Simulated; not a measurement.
**CH5AlBFO: density, localisation and related maps**

Input

```
crystal:
  periodic: [false, false, false]
  atoms:
    - { symbol: B, position_ang: [-0.6618, -0.2512, -1.1694] }
    - { symbol: C, position_ang: [0.183, -0.5607, 0.086] }
    - { symbol: O, position_ang: [-0.5828, -1.3054, 1.0008] }
    - { symbol: F, position_ang: [1.3863, -1.248, -0.3183] }
    - { symbol: Al, position_ang: [0.7719, 1.1329, 0.9335] }
    - { symbol: H, position_ang: [-1.8158, 0.1883, -1.0051] }
    - { symbol: H, position_ang: [-0.1474, 0.1825, -2.157] }
    - { symbol: H, position_ang: [-0.5739, -2.2149, 0.6518] }
    - { symbol: H, position_ang: [-0.3323, 2.0007, 1.777] }
    - { symbol: H, position_ang: [1.856, 2.0246, 0.2036] }
basis:
  gaussian: { orbitals: def2-SVP }
hamiltonian:
  xc: pbe0
relax:
  f_tol: 0.015
  max_steps: 40
output:
  orbitals: {}
```

Command:

```sh
dft run input.yaml --threads 2 --pin off --max-ram 3072MiB --backend cpu --events-out ev --progress --plain --runs-dir out
```

The fields are those of the relaxed geometry.

The calculation used RKS PBE0/def2-SVP.

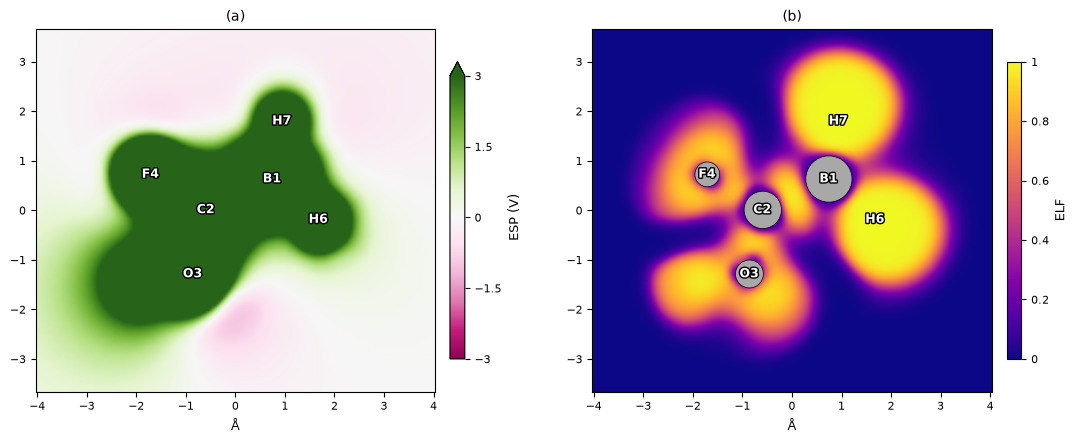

Figure 1. (a) molecular electrostatic potential; (b) electron localisation function on the plane of atoms B1, C2 and F4. Grey discs cover the atomic cores in the ELF map.

### Read the bonding off the picture.

Atoms in the plane: B, C, O, F and H. C–O (1.32 Å): the ELF peaks at about 0.90 between the atoms (a polar covalent bond). C–F (1.33 Å): the ELF peaks at about 0.85 between the atoms (a polar covalent bond). C–B (1.47 Å): the ELF peaks at about 0.95 between the atoms, as expected for localised, covalent bonding. B–H (1.20 Å): the ELF climbs to about 1 towards the hydrogen, as it does in any bond to H; an ordinary covalent bond to hydrogen. The ELF also peaks beside O3 and F4, away from the bonds: lone-pair regions. In this plane, outside the dense part of the molecule, the potential is most negative (−0.9 V) near O3.

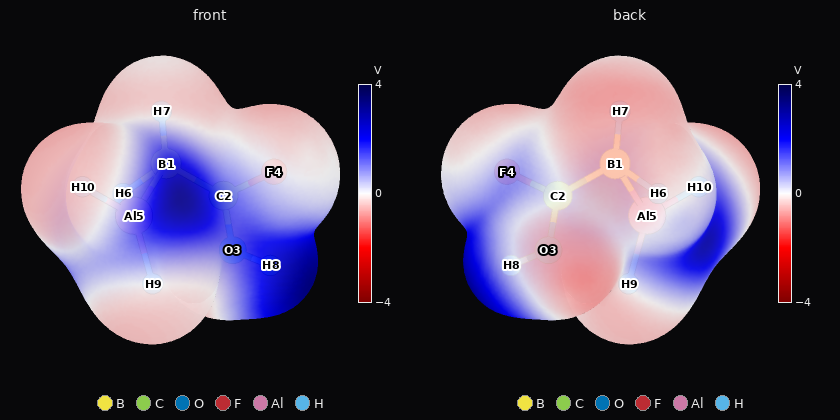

Figure 2. The molecular electrostatic potential painted on the density surface at 0.002 e/bohr³, seen from the front and from behind; red is negative and blue positive.

### Which sites attract a positive test charge, and which a negative one?

A positive charge is drawn to the negative regions and a negative charge to the positive ones. The most negative region (about −0.8 V, or −18 kcal/mol for a unit charge) lies over O3, the most positive (about +3.3 V, or +76 kcal/mol for a unit charge) over H8.

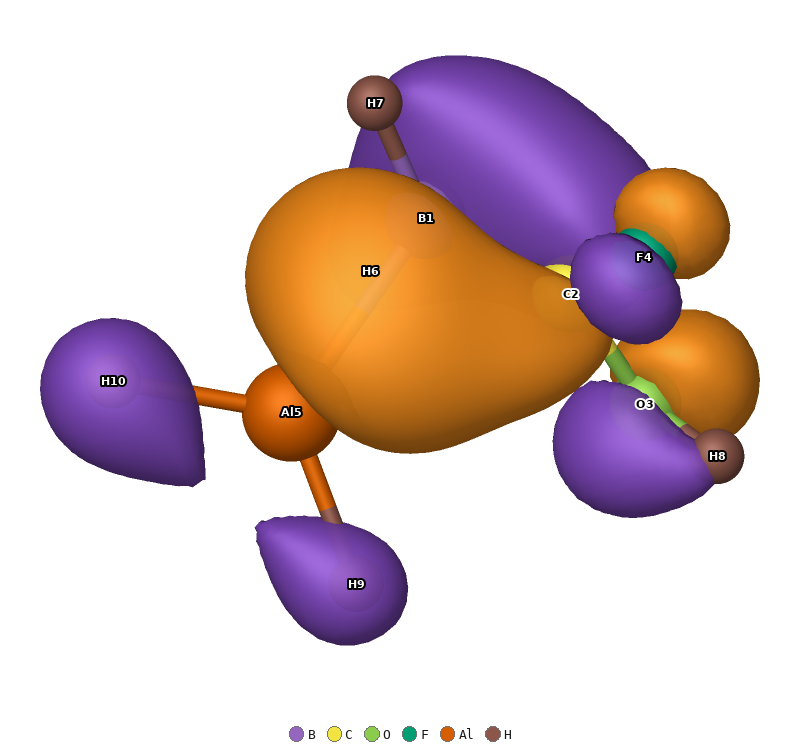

Figure 3. The HOMO at ±0.1 Å⁻³ᐟ² (orange and purple are the two phases), seen across its widest extent.

### Describe this orbital and give its energy.

By Hirshfeld shares it lies mainly on B1 (about 30 %), C2 (about 20 %), Al5 (about 20 %) and O3 (about 10 %). Its energy is −6.79 eV.

Run time: the PBE0/def2-SVP relaxation behind this (10 atoms in its input) took 89 s (wall time) on 2 threads of Arm Neoverse V2, with a peak memory of 0.2 GiB. The host was shared with other jobs. The program was a development build.
